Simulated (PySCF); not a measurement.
# C₅H₆ClN (SMILES [H]/N=C\C(C=C)=C/Cl): what the fields show

```yaml
atoms:
  - { symbol: C, position_ang: [0.7009, 1.0974, 1.4728] }
  - { symbol: C, position_ang: [-0.3565, 0.4023, 1.0726] }
  - { symbol: C, position_ang: [-0.5197, -0.2005, -0.2458] }
  - { symbol: C, position_ang: [0.6514, -0.4370, -1.1295] }
  - { symbol: N, position_ang: [1.8191, -0.5235, -0.7567] }
  - { symbol: C, position_ang: [-1.7551, -0.5478, -0.6376] }
  - { symbol: Cl, position_ang: [-2.1356, -1.2886, -2.1356] }
  - { symbol: H, position_ang: [1.5428, 1.2734, 0.8275] }
  - { symbol: H, position_ang: [0.7514, 1.5162, 2.4634] }
  - { symbol: H, position_ang: [-1.1958, 0.2693, 1.7448] }
  - { symbol: H, position_ang: [0.3742, -0.5471, -2.1943] }
  - { symbol: H, position_ang: [2.7477, -0.6266, -0.4650] }
  - { symbol: H, position_ang: [-2.6249, -0.3874, -0.0164] }
```

Geometry: GFN2-xTB; a saddle point, not a minimum.

Computed with PBE0/pcSseg-1, SCF density, gas phase, non-relativistic in PySCF 2.14.0.

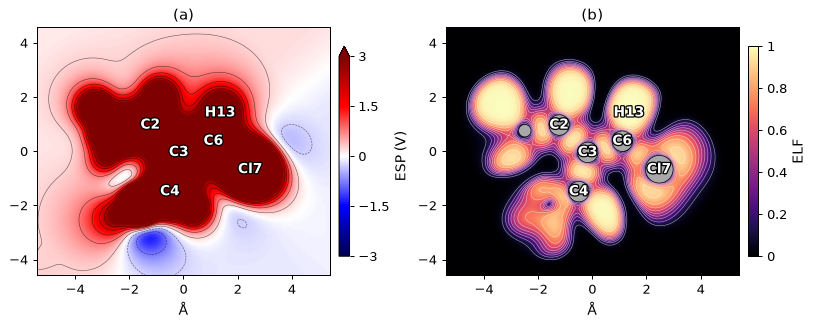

Figure 1. (a) electrostatic potential; (b) ELF on the plane of atoms Cl7, C6 and H13. Grey discs cover the atomic cores in the ELF map.

Question: What does the map show?

Answer:
- The plane passes through C, Cl and H nuclei.
- C–C (1.34 Å): the ELF peaks at about 0.95 between the atoms; a multiple bond.
- C–Cl (1.71 Å): the ELF peaks at about 0.90 between the atoms, as expected for a shared electron pair.
- C–C (1.46 Å): the ELF peaks at about 0.95 between the atoms: localised, covalent bonding.
- C–H (1.08 Å): the ELF climbs to about 1 towards the hydrogen, as it does in any bond to H; an ordinary covalent bond to hydrogen.
- The ELF also peaks beside N5 and Cl7, away from the bonds: lone-pair regions.
- In this plane, outside the dense part of the molecule, the potential is most negative (−1.3 V) near N5, which lies off the plane.

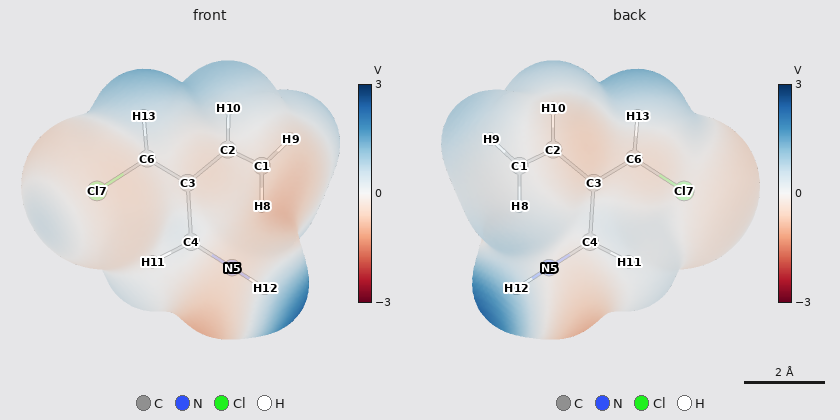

Figure 2. The molecular electrostatic potential painted on the density surface at 0.002 e/bohr³, seen from the front and from behind; red is negative and blue positive.

Question: Describe the electrostatic potential map.

Answer: The most negative region (about −0.9 V, or −21 kcal/mol for a unit charge) lies over C1, C2 and N5, the most positive (about +2.2 V, or +51 kcal/mol for a unit charge) over H12. Cl7 shows a σ-hole: about +0.5 V, or +12 kcal/mol for a unit charge at the tip opposite its bond, against about −0.3 V on its flanks.

Question: How polar is the molecule by this calculation?

Answer: Its dipole moment is 1.46 D.

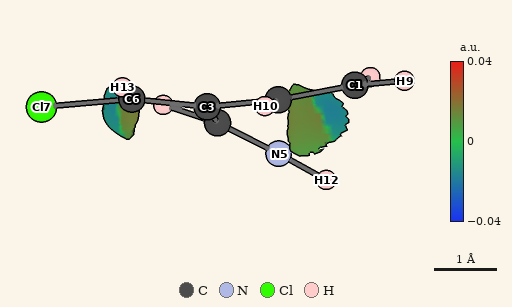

Figure 3. Non-covalent interaction (NCI) plot: the surface where the reduced density gradient is 0.5, for densities under 0.05 a.u., coloured by sign(λ₂)ρ; seen from one side.

Question: Identify the weak interactions.

Answer:
- Between H11 and C4 on one side and Cl7 on the other: a weak contact, attractive (blue-green) on one side and crowded (olive to red) on the other
- Between H8 and C1 on one side and N5 and C4 on the other: a weak contact, attractive (blue-green) on one side and crowded (olive to red) on the other

Timing: the PBE0/pcSseg-1 NMR shielding run behind this (13 atoms in its input) took 31 s of wall time on one thread of Intel Xeon Platinum 8488C, with a peak memory of 0.81 GiB. The host was shared with other jobs, which can slow a run.
